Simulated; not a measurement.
## Run report: Ru, geometry relaxation

System: Ru (Im-3m, 1 atom in the cell).
Method: DFT, PBEsol, PAW with the program's default frozen-core files, scalar-relativistic, no spin polarisation.

The structure was built on a prototype by a generator; it need not be a known phase. It belongs to a series of runs on one base structure; here: cell relaxed at zero pressure. Figures and captions count atoms from 1; the log counts them from 0 in places.

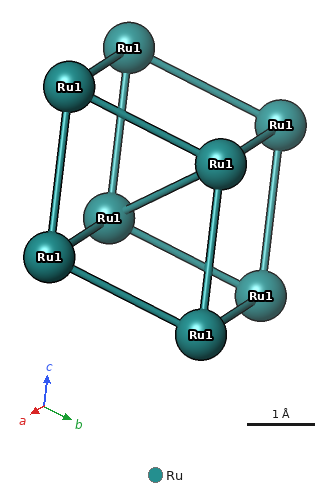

The structure as given in the input (ball-and-stick view of the cell of the calculation, seen slightly off an axis; atoms are numbered from 1 in the order of the input). An atom can appear more than once, as a periodic image.

**Input**
```yaml
crystal:
  lattice:
    - [-1.4933408513, 1.4933408513, 1.4933408513]
    - [1.4933408513, -1.4933408513, 1.4933408513]
    - [1.4933408513, 1.4933408513, -1.4933408513]
  atoms:
    - { symbol: Ru, position: [0.0, 0.0, 0.0] }
kpoints:
  mp_grid: { grid: [20, 20, 20] }
scf:
  occupations: { method: fermi_dirac, width: 0.05 }
hamiltonian:
  xc: pbesol
  pseudopotentials: { kind: paw }
output:
  forces: true
  stress: true
  write_density: true
  write_potential: true
  elf: true
  volumetric_format: npy
relax:
  f_tol: 0.005
  max_steps: 40
  cell: {}
```

Launched with:
```bash
dft run input.yaml --threads 1 --pin off --max-ram 3584MiB --backend cpu --events-out ev --progress --plain --runs-dir out
```

**Output**
```
Engine: dft, aarch64-unknown-linux-gnu
Pseudopotentials: kind: paw
Pseudopotential: Ru, paw, valence charge 16, recommended cutoff 420 eV (normal), Ru.paw
Functional definition: PBEsol
  exchange = pbesol_x
  correlation = pbesol_c
Crystal: 1 atoms, lattice volume = 13.321 Å³
Basis set: ecut = 420 eV, 249 PW (Γ), exchange–correlation on 36×36×36 points (8 copies of the dense FFT grid, shifted against one another)
Bands: 12, of which v1, the nominal top of the filled ones, is band 8 counted from 1 (7 counted from 0)
Symmetry: 48 space group operations
Space group: Im-3m (ITA 229), of the structure as read, at distance tolerance 2.4e-5 Å
k-points: 256 of 8000
Non-local potential: Ru, projectors of the file, l = 0: 3, l = 1: 2, l = 2: 2, l = 3: 1
PAW form: soft (Blöchl's): semilocal exchange-correlation on the pseudo side does not see the compensation charge
PAW frozen core: Ru, regenerated for the run's functional, and the local potential with it (the file was generated under x = pbe(κ = 0.804, μ = 0.2195149727645171), c = pbe(β = 0.06672455060314922))
PAW one-centre angular grid: Ru, 590 points (default); XC on 64 Gauss nodes
Initial density: superposition of atomic densities (neutral atoms: chi_scale 0, normalization atom), corrected by the library's trained network
Initial wavefunctions: pseudopotential atomic-orbital guess
Functional: x = pbesol(κ = 0.804, μ = 0.12345679012345678), c = pbesol(β = 0.046)
SCF iter   1: F=—  HF=-5815.834511 eV  |F-HF|=—  |Δ(HF+E_count)|=         —  Δρ=9.14e-3  dr2=8.02e-3  ethr=1.77e-3  ⟨swp⟩=5.1  Hψ=17124  notcnv=0
preconditioner: auto → none  [metal: Δε(μ)=0.003 eV  Ē_g=11.540 eV  σ=0.050 eV  W_gap=0.01  n_scr=0 (ndim 8)  ℏωp=28.8 eV  f_vac=0.000  D(μ)=1.94/eV (n_scr^D=18)]
SCF iter   2: F=—  HF=-5815.831403 eV  |F-HF|=—  |Δ(HF+E_count)|=   3.11e-3  Δρ=2.61e-3  dr2=2.48e-4  ethr=5.01e-5  ⟨swp⟩=2.4  Hψ=8110  notcnv=0  defer=7
SCF iter   3: F=—  HF=-5815.831381 eV  |F-HF|=—  |Δ(HF+E_count)|=   2.22e-5  Δρ=1.29e-3  dr2=4.31e-5  ethr=1.55e-6  ⟨swp⟩=2.6  Hψ=4853  notcnv=0  defer=7
SCF iter   4: F=—  HF=-5815.831394 eV  |F-HF|=—  |Δ(HF+E_count)|=   1.30e-5  Δρ=2.10e-4  dr2=1.08e-6  ethr=2.69e-7  ⟨swp⟩=1.0  Hψ=3065  notcnv=0  defer=7
iter 5 did not close the SCF: its close was put off for the readings that it lacked (scf_convergence_deferred on its scf_iter line)
SCF iter   5: F=-5815.831394 eV  HF=-5815.831394 eV  |F-HF|=3.46e-9  |Δ(HF+E_count)|=   6.66e-7  Δρ=2.14e-5  dr2=1.55e-8  ethr=6.73e-9  ⟨swp⟩=2.5  Hψ=5055  notcnv=0  defer=7
SCF iter   6: F=-5815.831394 eV  HF=-5815.831394 eV  |F-HF|=2.73e-11  |Δ(HF+E_count)|=   5.99e-9  Δρ=1.52e-6  dr2=1.14e-10  ethr=9.70e-11  ⟨swp⟩=4.6  Hψ=14902  notcnv=0
SCF 1 converged in 6 iterations: F = -5815.831394 eV  dr2 = 1.14e-10
  greatest PAW one-centre occupation: 0.998 electrons in one spin orbital (limit 2), on the Ru atom at site 0 (counted from 0), in its partial waves of l = 0
relax step   1: F+E_penalty+E_count = -5815.83139434 eV  Δ(F+E_penalty+E_count) = +0.000e0 eV  max|allowed force component| = 0.000e0 eV/Å  Δτ_max = 0.0000 Å  P = +10.740 GPa  Ω = 13.321 Å³  (6 SCF iters, dr2 threshold 1.00e-7 eV, accepted)
Crystal: 1 atoms, lattice volume = 14.144 Å³
Initial density: handed on by an earlier stage of this run
Initial wavefunctions: those handed on with the density
iter 1 solved again at ethr=1.41e-5 eV; its pass at ethr=3.10e-3 eV (dr2=2.26e-3 eV) is discarded
SCF iter   1: F=—  HF=-5815.835282 eV  |F-HF|=—  |Δ(HF+E_count)|=         —  Δρ=4.59e-3  dr2=2.29e-3  ethr=1.41e-5  ⟨swp⟩=2.0  Hψ=22453  notcnv=0
preconditioner: auto → none  [metal: Δε(μ)=0.015 eV  Ē_g=10.941 eV  σ=0.050 eV  W_gap=0.07  n_scr=0 (ndim 8)  ℏωp=27.9 eV  f_vac=0.000  D(μ)=2.14/eV (n_scr^D=42)]
SCF iter   2: F=—  HF=-5815.834863 eV  |F-HF|=—  |Δ(HF+E_count)|=   4.19e-4  Δρ=2.16e-3  dr2=2.34e-4  ethr=1.41e-5  ⟨swp⟩=2.1  Hψ=4225  notcnv=0
SCF iter   3: F=—  HF=-5815.834859 eV  |F-HF|=—  |Δ(HF+E_count)|=   3.61e-6  Δρ=8.58e-4  dr2=4.03e-5  ethr=1.46e-6  ⟨swp⟩=2.7  Hψ=5259  notcnv=0
SCF iter   4: F=—  HF=-5815.834867 eV  |F-HF|=—  |Δ(HF+E_count)|=   7.16e-6  Δρ=5.12e-5  dr2=1.16e-7  ethr=2.52e-7  ⟨swp⟩=1.2  Hψ=3314  notcnv=0
SCF iter   5: F=-5815.834867 eV  HF=-5815.834867 eV  |F-HF|=3.21e-9  |Δ(HF+E_count)|=   1.52e-7  Δρ=8.78e-6  dr2=3.86e-9  ethr=6.25e-10  ⟨swp⟩=7.0  Hψ=15778  notcnv=0
SCF 2 converged in 5 iterations: F = -5815.834867 eV  dr2 = 3.86e-9
relax step   2: F+E_penalty+E_count = -5815.83486679 eV  Δ(F+E_penalty+E_count) = -3.472e-3 eV  max|allowed force component| = 0.000e0 eV/Å  Δτ_max = 0.0000 Å  P = -8.208 GPa  Ω = 14.144 Å³  energy of the carried Pulay correction = -2.524e-4 eV  (5 SCF iters, dr2 threshold 1.00e-7 eV, accepted)
Crystal: 1 atoms, lattice volume = 13.775 Å³
iter 1 solved again at ethr=3.51e-6 eV; its pass at ethr=3.10e-3 eV (dr2=5.62e-4 eV) is discarded
SCF iter   1: F=—  HF=-5815.845346 eV  |F-HF|=—  |Δ(HF+E_count)|=         —  Δρ=2.10e-3  dr2=4.71e-4  ethr=3.51e-6  ⟨swp⟩=2.0  Hψ=21356  notcnv=0
preconditioner: auto → none  [metal: Δε(μ)=0.004 eV  Ē_g=11.201 eV  σ=0.050 eV  W_gap=0.02  n_scr=0 (ndim 8)  ℏωp=28.3 eV  f_vac=0.000  D(μ)=2.05/eV (n_scr^D=42)]
SCF iter   2: F=—  HF=-5815.845249 eV  |F-HF|=—  |Δ(HF+E_count)|=   9.73e-5  Δρ=9.51e-4  dr2=4.32e-5  ethr=2.95e-6  ⟨swp⟩=2.1  Hψ=4155  notcnv=0
SCF iter   3: F=—  HF=-5815.845244 eV  |F-HF|=—  |Δ(HF+E_count)|=   4.56e-6  Δρ=3.85e-4  dr2=7.53e-6  ethr=2.70e-7  ⟨swp⟩=2.4  Hψ=5223  notcnv=0
SCF iter   4: F=-5815.845246 eV  HF=-5815.845246 eV  |F-HF|=6.97e-8  |Δ(HF+E_count)|=   1.57e-6  Δρ=4.63e-5  dr2=8.35e-8  ethr=6.25e-10  ⟨swp⟩=6.4  Hψ=17155  notcnv=0
SCF 3 converged in 4 iterations: F = -5815.845246 eV  dr2 = 8.35e-8
relax step   3: F+E_penalty+E_count = -5815.84524590 eV  Δ(F+E_penalty+E_count) = -1.038e-2 eV  max|allowed force component| = 0.000e0 eV/Å  Δτ_max = 0.0000 Å  P = -0.517 GPa  Ω = 13.775 Å³  energy of the carried Pulay correction = -1.413e-4 eV  (4 SCF iters, dr2 threshold 1.00e-7 eV, accepted)
Crystal: 1 atoms, lattice volume = 13.752 Å³
iter 1 solved again at ethr=1.23e-8 eV; its pass at ethr=3.10e-3 eV (dr2=1.97e-6 eV) is discarded
SCF iter   1: F=—  HF=-5815.845293 eV  |F-HF|=—  |Δ(HF+E_count)|=         —  Δρ=1.62e-4  dr2=2.20e-6  ethr=1.23e-8  ⟨swp⟩=2.0  Hψ=20417  notcnv=0
preconditioner: auto → none  [metal: Δε(μ)=0.008 eV  Ē_g=11.219 eV  σ=0.050 eV  W_gap=0.04  n_scr=0 (ndim 8)  ℏωp=28.3 eV  f_vac=0.000  D(μ)=2.05/eV (n_scr^D=42)]
SCF iter   2: F=—  HF=-5815.845290 eV  |F-HF|=—  |Δ(HF+E_count)|=   2.78e-6  Δρ=8.11e-5  dr2=2.91e-7  ethr=1.23e-8  ⟨swp⟩=2.1  Hψ=4103  notcnv=0
SCF iter   3: F=-5815.845290 eV  HF=-5815.845290 eV  |F-HF|=1.77e-8  |Δ(HF+E_count)|=   5.42e-8  Δρ=3.06e-5  dr2=4.73e-8  ethr=6.25e-10  ⟨swp⟩=6.9  Hψ=15428  notcnv=0
SCF 4 converged in 3 iterations: F = -5815.845290 eV  dr2 = 4.73e-8
relax step   4: F+E_penalty+E_count = -5815.84529007 eV  Δ(F+E_penalty+E_count) = -4.417e-5 eV  max|allowed force component| = 0.000e0 eV/Å  Δτ_max = 0.0000 Å  P = +0.007 GPa  Ω = 13.752 Å³  energy of the carried Pulay correction = -1.342e-4 eV  (3 SCF iters, dr2 threshold 1.00e-7 eV, accepted)
Initial wavefunctions: pseudopotential atomic-orbital guess (no wavefunctions were taken with the density)
iter 1 solved again at ethr=8.26e-8 eV; its pass at ethr=3.10e-3 eV (dr2=1.32e-5 eV) is discarded
SCF iter   1: F=—  HF=-5815.845408 eV  |F-HF|=—  |Δ(HF+E_count)|=         —  Δρ=9.27e-5  dr2=1.20e-7  ethr=8.26e-8  ⟨swp⟩=3.0  Hψ=26344  notcnv=0
SCF iter   2: F=—  HF=-5815.845406 eV  |F-HF|=—  |Δ(HF+E_count)|=   2.62e-6  Δρ=4.65e-5  dr2=2.63e-8  ethr=7.48e-10  ⟨swp⟩=2.2  Hψ=5135  notcnv=0
SCF iter   3: F=—  HF=-5815.845406 eV  |F-HF|=—  |Δ(HF+E_count)|=   5.37e-8  Δρ=9.81e-6  dr2=5.67e-9  ethr=1.65e-10  ⟨swp⟩=2.2  Hψ=4455  notcnv=0
SCF iter   4: F=—  HF=-5815.845406 eV  |F-HF|=—  |Δ(HF+E_count)|=  9.46e-11  Δρ=6.66e-7  dr2=1.63e-11  ethr=3.55e-11  ⟨swp⟩=2.6  Hψ=4778  notcnv=0
SCF iter   5: F=-5815.845406 eV  HF=-5815.845406 eV  |F-HF|=9.09e-13  |Δ(HF+E_count)|=  1.82e-12  Δρ=5.41e-8  dr2=6.73e-14  ethr=1.00e-12  ⟨swp⟩=4.8  Hψ=11013  notcnv=0
SCF 5 converged in 5 iterations: F = -5815.845406 eV  dr2 = 6.73e-14
relax step   5: F+E_penalty+E_count = -5815.84540562 eV  Δ(F+E_penalty+E_count) = -1.156e-4 eV  max|allowed force component| = 0.000e0 eV/Å  Δτ_max = 0.0000 Å  P = -0.004 GPa  Ω = 13.752 Å³  stress off target by 3.54e-3 GPa  SCF on the basis re-selected at this cell (its energy is not comparable with the rows above)  (5 SCF iters)
```

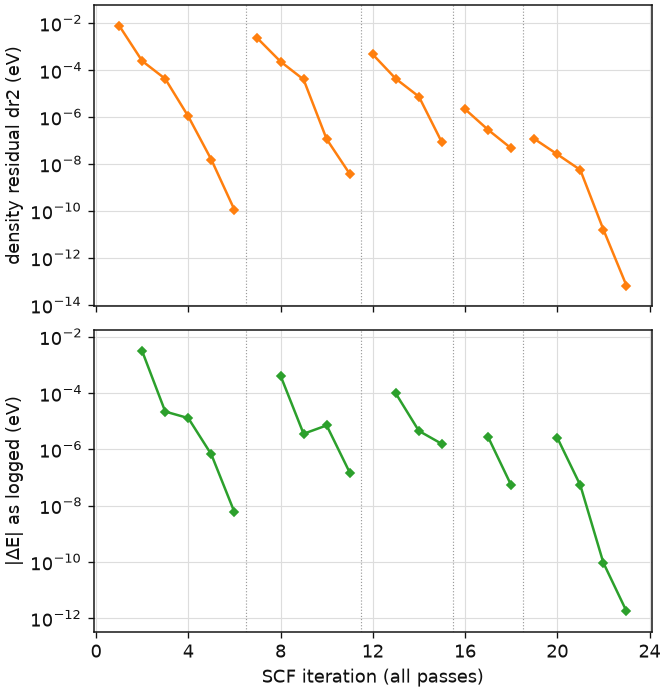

Convergence of the self-consistent field: density residual dr2 and size of the energy change against the SCF iteration. The dotted lines part the SCF passes of the relaxation: geometry steps, rejected trials and re-solves on a re-selected basis. The 5 passes take 3 to 6 iterations each, 23 in all.

```
basis re-selected at this cell: Δ(F+E_penalty+E_count) = -1.156e-4 eV, ΔP = -0.010 GPa vs the last step (what re-selecting the basis moved, of the pressure what is left beyond the Pulay correction that the steps carried, after the strain that the cell walked since its last selection, with what the two solves' SCF thresholds leave and, on support functions, any second-order correction that the steps lacked; it is no measure of the basis error at this ecutwfc). This SCF's stress stands 3.54e-3 GPa from its target on what of the cell is left free (relax.cell.stress_tol is 5.00e-2 GPa) and its largest allowed force component is 0.00e0 eV/Å (relax.f_tol is 5.00e-3 eV/Å): within both
SCF converged after 5 iterations
Free energy (F): -5815.845406 eV
Harris-Foulkes:  -5815.845406 eV  (|F-HF|=9.09e-13)
Internal energy: -5815.828726 eV  (E = F + TS)
E sigma→0 (E₀):  -5815.837066 eV
Entropy (-TS):   -0.016680 eV (-16.680 meV/atom)
Fermi energy:    23.169403 eV
--- Per-component energies (eV) ---
  E_band       = -58.372228
  E_kinetic    = 514.391900
  E_local      = -1272.924806  (includes V_loc(G=0)·N_el)
  E_nonlocal   = 345.810034
  E_hartree    = 407.792482
  E_xc         = -189.246708
  E_vxc        = -238.378309  (∫ρ·V_xc dr)
  E_paw        = -3399.771088  (= ΣΔE_a)
  E_vpaw       = -222.855807  (= ΣTr[D̂ρ^β])
  E_aug_tail   = -0.000212  (compensation charges beyond the density's cutoff)
  E_ewald      = -2222.133625
  E_core_change = 0.253296  (= ΣΔE_core)
  E_smearing   = -0.016680  (= −TS)
  E_closure    = -0.000000  (closes the sum)
  Σ components = -5815.845406   (vs F -5815.845406, Δ=0.00e0)
--- Forces (eV/Å), atoms counted from 1 ---
  atom   1  Ru    -0.00000000    -0.00000000     0.00000000
  max |Σ_I F_I| component: 3.70e-32 eV/Å
--- Stress (GPa, compression-positive) ---
       -0.003538      -0.000000       0.000000
       -0.000000      -0.003538       0.000000
        0.000000      -0.000000      -0.003538
  P = ⅓ Tr σ = -0.0035 GPa (-0.035 kbar)
--- Band table (eV; the first three rows and the last of 256) ---
  k-point 0: bands = ["-49.9058", "-19.3158", "-19.3158", "-19.3158", "15.0286", "20.2980", "20.2980", "20.2980", "23.0727", "23.0727", "40.0327", "40.0327"]
  k-point 1: bands = ["-49.9013", "-19.3427", "-19.3244", "-19.3159", "15.1407", "20.2453", "20.2948", "20.3951", "23.0012", "23.0758", "40.0975", "40.1665"]
  k-point 2: bands = ["-49.8881", "-19.4203", "-19.3494", "-19.3162", "15.4645", "20.0955", "20.2781", "20.6827", "22.8271", "23.0868", "40.2437", "40.4845"]
  k-point 255: bands = ["-49.5828", "-20.0531", "-20.0531", "-20.0531", "16.7336", "16.7336", "25.0554", "25.0554", "25.0554", "32.5010", "32.5010", "32.5010"]
--- Relaxed structure (4 steps of the walk, 4 accepted, 1 SCFs on fresh bases) ---
  F+E_penalty+E_count = -5815.84540562 eV   max|allowed force component| = 0.000e0 eV/Å   (the final SCF, on the basis selected at the relaxed cell)
  cell:  # Å, volume = 13.7523 Å³
    - [-1.5092859123053879, 1.5092859123053879, 1.5092859123053879]
    - [1.5092859123053879, -1.5092859123053879, 1.5092859123053879]
    - [1.5092859123053879, 1.5092859123053879, -1.5092859123053879]
  atoms:
    - { symbol: Ru, position: [0.0, 0.0, 0.0] }
```

**File v_z.tsv**
```
# z_ang	v_es[eV]	v_tot[eV]
# format = dft-planar-average/11
# xc	pbesol
# density_cutoff_ev	1680
# datasets	Ru=:simpson_from_first_knot:soft:shift=-789949
# lattice	-1.509285912	1.509285912	1.509285912
# lattice	1.509285912	-1.509285912	1.509285912
# lattice	1.509285912	1.509285912	-1.509285912
# sites	1
# site	44	0.000000000	0.000000000	0.000000000
0.000000	-4.996952e0	-2.134112e1
0.145231	-4.130732e0	-2.035376e1
0.290462	-1.652783e0	-1.751026e1
0.435693	2.109811e0	-1.314875e1
0.580924	6.677209e0	-7.800040e0
0.726156	1.145011e1	-2.157137e0
0.871387	1.574829e1	2.978351e0
1.016618	1.895432e1	6.866617e0
1.161849	2.074542e1	9.095771e0
1.307080	2.126728e1	9.767581e0
1.452311	2.074542e1	9.095771e0
1.597542	1.895432e1	6.866617e0
1.742773	1.574829e1	2.978351e0
1.888004	1.145011e1	-2.157137e0
2.033235	6.677209e0	-7.800040e0
2.178467	2.109811e0	-1.314875e1
2.323698	-1.652783e0	-1.751026e1
2.468929	-4.130732e0	-2.035376e1
```

**Trajectory as extended XYZ (Å, eV, eV/Å), 5 frames, from step=1 to step=5**
```
1
Lattice="-1.4933 1.4933 1.4933 1.4933 -1.4933 1.4933 1.4933 1.4933 -1.4933" Properties=species:S:1:pos:R:3:forces:R:3 step=1 energy=-5815.83139 pressure_GPa=10.74
Ru    0.0000    0.0000    0.0000    0.0000   0.0000   0.0000
1
Lattice="-1.5235 1.5235 1.5235 1.5235 -1.5235 1.5235 1.5235 1.5235 -1.5235" Properties=species:S:1:pos:R:3:forces:R:3 step=2 energy=-5815.83487 pressure_GPa=-8.21
Ru    0.0000    0.0000    0.0000    0.0000   0.0000   0.0000
1
Lattice="-1.5101 1.5101 1.5101 1.5101 -1.5101 1.5101 1.5101 1.5101 -1.5101" Properties=species:S:1:pos:R:3:forces:R:3 step=3 energy=-5815.84525 pressure_GPa=-0.52
Ru    0.0000    0.0000    0.0000    0.0000   0.0000   0.0000
1
Lattice="-1.5093 1.5093 1.5093 1.5093 -1.5093 1.5093 1.5093 1.5093 -1.5093" Properties=species:S:1:pos:R:3:forces:R:3 step=4 energy=-5815.84529 pressure_GPa=0.01
Ru    0.0000    0.0000    0.0000    0.0000   0.0000   0.0000
1
Lattice="-1.5093 1.5093 1.5093 1.5093 -1.5093 1.5093 1.5093 1.5093 -1.5093" Properties=species:S:1:pos:R:3:forces:R:3 step=5 energy=-5815.84541 pressure_GPa=-0.00
Ru    0.0000    0.0000    0.0000    0.0000   0.0000   0.0000
```

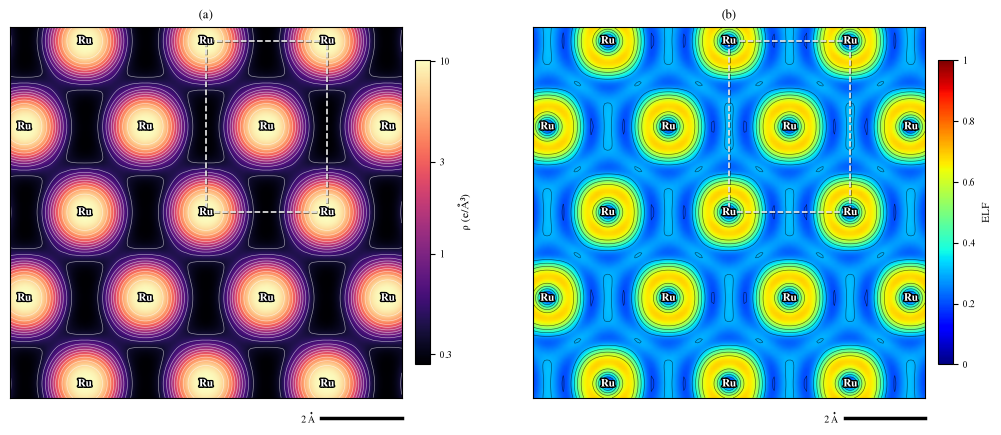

(a) valence charge density (pseudo); (b) ELF on the (110) plane of the conventional cell. Ru–Ru (2.61 Å): ρ is about 0.44 e/Å³ halfway; the ELF is about 0.30 at the midpoint; no shared electron pair. Away from the nuclei the density in this plane falls to 0.27 e/Å³ at its lowest. The strong features right at Ru lie inside the PAW spheres (semicore, d or f shells) and say nothing about bonding. Core electrons are frozen (PAW), so the fields are smoothed inside the atomic spheres.

**Summary**

| quantity | value |
| --- | --- |
| outcome | converged |
| space group (tolerance 0.01 Å) | Im-3m (229) |
| electrons treated | 16 |
| free energy | −5815.8454 eV |
| Fermi energy | 23.169 eV |
| pressure | 0.00 GPa |
| final volume | 13.75 Å³ |
| largest force (length of the vector) at the end | under 0.001 eV/Å |
| final cell | a = 2.614 Å, b = 2.614 Å, c = 2.614 Å, α = 109.47°, β = 109.47°, γ = 109.47° |
| hardware | 1 thread of Arm Neoverse V2, 112 GiB of memory available, shared host |
| wall time | 9.6 s |
| peak memory | 0.32 GiB |
